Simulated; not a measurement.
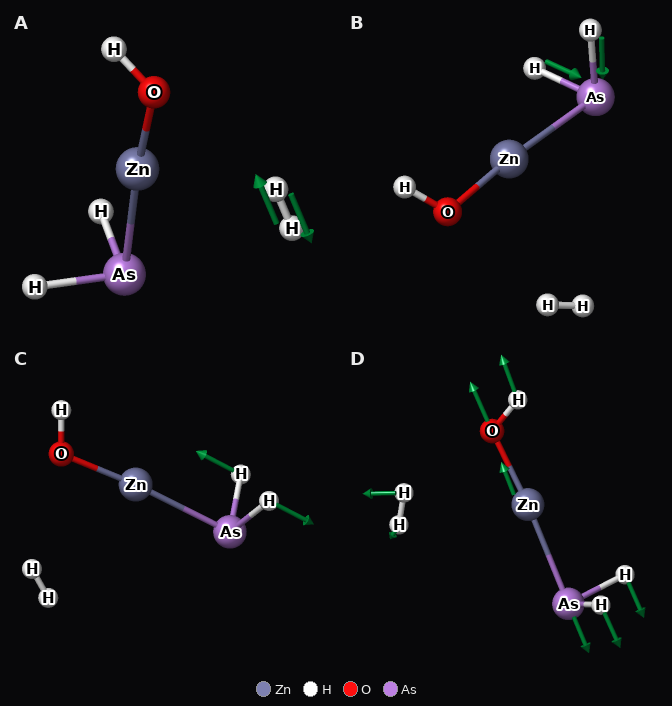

4 normal modes of one molecule or complex, as arrows. Harmonic vibrations computed with RKS PBE0-D4/def2-TZVP at a stationary point of the same level.

Match the panels to the wavenumbers 249 cm⁻¹, 577 cm⁻¹, 2194 cm⁻¹, 4357 cm⁻¹.

A: 4357 cm⁻¹, H–H stretching
B: 2194 cm⁻¹, in-phase stretching of 2 As–H bonds
C: 577 cm⁻¹, H–As–Zn bending
D: 249 cm⁻¹, Zn–As stretching

Run time: the PBE0-D4/def2-TZVP vibrational analysis behind this (8 atoms in its input) needed 58 s of wall time on 8 threads of Arm Neoverse V1. The host was shared, and the program was a development build.
